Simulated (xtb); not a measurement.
# CH5Si (SMILES C[SiH2]): GFN2-xTB

Aim: the vertical ionisation energy of CH5Si at GFN2-xTB, from 2 runs. 

Program for the calculation: xtb 6.7.1.

13 further runs of the same task are left out: 13 set aside as unsound or not needed.

**1. The structure to begin with**

The species is CH5Si (7 atoms), meant as a doublet with charge 0. SMILES: `C[SiH2]`. The shape is that of a PBE0-D4/def2-TZVP optimisation.

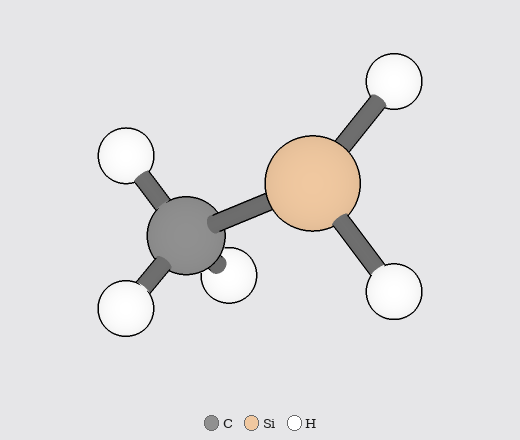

Viewed from a chosen angle; carbon grey, silicon light orange, hydrogen white.

**2. Energy and gradient at GFN2-xTB**

input.xyz reads:

```xyz
7
CH5Si
C     -0.12260000    -0.80320000     0.09520000
Si     0.17620000     1.03480000     0.31400000
H     -0.20480000    -1.05490000    -0.96660000
H      0.69920000    -1.38330000     0.51950000
H     -1.04710000    -1.10770000     0.58950000
H     -0.95150000     1.84640000    -0.22570000
H      1.45060000     1.46800000    -0.32600000
```

The run is started by

```sh
$ xtb input.xyz --json -u 1 --grad --gfn 2 --parallel 1 | tee xtb.out
```

Output:

```text
* xtb version 6.7.1
[...]
          :  # basis functions                  19          :
[...]
          :  # electrons                        13          :
[...]
          :  Hamiltonian                  GFN2-xTB          :
[...]
          :  net charge                          0          :
          :  unpaired electrons                  1          :
[...]
   *** convergence criteria satisfied after 10 iterations ***
[...]
         ::                     SUMMARY                     ::
         :::::::::::::::::::::::::::::::::::::::::::::::::::::
         :: total energy              -6.344067554818 Eh    ::
         :: gradient norm              0.025590106074 Eh/a0 ::
         :: HOMO-LUMO gap              3.271963638900 eV    ::
         ::.................................................::
         :: SCC energy                -6.422835154961 Eh    ::
         :: -> isotropic ES            0.007558007645 Eh    ::
         :: -> anisotropic ES          0.001785854219 Eh    ::
         :: -> anisotropic XC          0.004911691179 Eh    ::
         :: -> dispersion             -0.002784612670 Eh    ::
         :: repulsion energy           0.078767600143 Eh    ::
         :: add. restraining           0.000000000000 Eh    ::
         :: total charge              -0.000000000000 e     ::
         :::::::::::::::::::::::::::::::::::::::::::::::::::::
[...]
         7        1.0000           -0.2756135              -7.4998 (HOMO)
         8                         -0.1553710              -4.2279 (LUMO)
[...]
     #   Z          covCN         q      C6AA      α(0)
     1   6 C        3.651    -0.179    24.367     7.090
     2  14 Si       2.698     0.325   182.864    29.699
     3   1 H        0.924     0.014     2.827     2.629
     4   1 H        0.924     0.019     2.746     2.591
     5   1 H        0.924     0.019     2.746     2.591
     6   1 H        0.910    -0.099     5.534     3.680
     7   1 H        0.910    -0.099     5.532     3.679
[...]
     #   Z sym  total        # sym  WBO       # sym  WBO       # sym  WBO
 ---------------------------------------------------------------------------
     1   6 C    3.978 --     5 H    0.992     4 H    0.992     3 H    0.988
                             2 Si   0.916
     2  14 Si   2.725 --     1 C    0.916     7 H    0.892     6 H    0.892
     3   1 H    1.000 --     1 C    0.988
     4   1 H    1.000 --     1 C    0.992
     5   1 H    1.000 --     1 C    0.992
     6   1 H    0.989 --     2 Si   0.892
     7   1 H    0.989 --     2 Si   0.892
 ---------------------------------------------------------------------------
[...]
molecular dipole:
                 x           y           z       tot (Debye)
 q only:        0.038       0.169       0.278
   full:       -0.032      -0.199      -0.023       0.516
molecular quadrupole (traceless):
[...]
          | TOTAL ENERGY               -6.344067554818 Eh   |
          | GRADIENT NORM               0.025590106074 Eh/α |
          | HOMO-LUMO GAP               3.271963638900 eV   |
           -------------------------------------------------
[...]
```

Standard error:

```text
normal termination of xtb
```

It took 0.03 s on 1 thread of Intel Xeon Platinum 8375C at 2.90GHz (Ice Lake), shared host.

**3. The singlet cation**

xcontrol reads:

```
$chrg 1
$spin 0
$end
```

struc.xyz reads:

```xyz
7

C     -0.12260    -0.80320     0.09520
Si     0.17620     1.03480     0.31400
H     -0.20480    -1.05490    -0.96660
H      0.69920    -1.38330     0.51950
H     -1.04710    -1.10770     0.58950
H     -0.95150     1.84640    -0.22570
H      1.45060     1.46800    -0.32600
```

The run is started by

```sh
$ xtb --json --grad --input xcontrol -- struc.xyz > struc.out 2> xtb.err
```

Output, shortened:

```text
* xtb version 6.7.1
[...]
          :  # basis functions                  19          :
[...]
          :  # electrons                        12          :
[...]
          :  Hamiltonian                  GFN2-xTB          :
[...]
          :  net charge                          1          :
          :  unpaired electrons                  0          :
[...]
   *** convergence criteria satisfied after 13 iterations ***
[...]
         ::                     SUMMARY                     ::
         :::::::::::::::::::::::::::::::::::::::::::::::::::::
         :: total energy              -5.943956014397 Eh    ::
         :: gradient norm              0.063263920916 Eh/a0 ::
         :: HOMO-LUMO gap              3.316537452939 eV    ::
         ::.................................................::
         :: SCC energy                -6.022723614540 Eh    ::
         :: -> isotropic ES            0.120391517034 Eh    ::
         :: -> anisotropic ES         -0.015020935345 Eh    ::
         :: -> anisotropic XC         -0.003396979084 Eh    ::
         :: -> dispersion             -0.001837437353 Eh    ::
         :: repulsion energy           0.078767600143 Eh    ::
         :: add. restraining           0.000000000000 Eh    ::
         :: total charge               1.000000000000 e     ::
         :::::::::::::::::::::::::::::::::::::::::::::::::::::
[...]
         6        2.0000           -0.6489889             -17.6599 (HOMO)
         7                         -0.5271084             -14.3434 (LUMO)
[...]
molecular dipole:
                 x           y           z       tot (Debye)
 q only:        0.171       1.008       0.294
   full:        0.224       1.235       0.704       3.658
molecular quadrupole (traceless):
[...]
          | TOTAL ENERGY               -5.943956014397 Eh   |
          | GRADIENT NORM               0.063263920916 Eh/α |
          | HOMO-LUMO GAP               3.316537452939 eV   |
           -------------------------------------------------
[...]
```

Standard error:

```text
normal termination of xtb
```

It took 0.03 s on 1 thread of Intel Xeon Platinum 8375C at 2.90GHz (Ice Lake), shared host.

**4. Summary of results**

Level: GFN2-xTB.

```
                                          quantity         value
                       doublet CH5Si: total energy   -6.34407 Eh
                      doublet CH5Si: dipole moment        0.52 D
        doublet CH5Si: HOMO energy (partly filled)      -7.50 eV
                        doublet CH5Si: LUMO energy      -4.23 eV
                  doublet CH5Si: dispersion energy  -7.31 kJ/mol
           doublet CH5Si: largest force on an atom    1.000 eV/Å
     doublet CH5Si: mean polarisability (D4 model)    52.0 bohr³
                      singlet cation: total energy   -5.94396 Eh
                       singlet cation: HOMO energy     -17.66 eV
                       singlet cation: LUMO energy     -14.34 eV
                     singlet cation: HOMO–LUMO gap       3.32 eV
                 singlet cation: dispersion energy  -4.82 kJ/mol
          singlet cation: largest force on an atom    2.815 eV/Å
    singlet cation: mean polarisability (D4 model)    45.8 bohr³
vertical ionisation energy (to the singlet cation)     10.888 eV
```

In words: The vertical ionisation energy comes to 10.89 eV (1050 kJ/mol). The largest force (doublet CH5Si) is 1.00 eV/Å: the shape isn't a stationary point for this species at this level. Only the singlet of the ionised species was computed; a triplet could lie lower. No empirical shift is applied, and without it xTB methods put this difference several eV too high. Mulliken charges (doublet CH5Si) run from -0.18 on C1 to +0.32 on Si2.
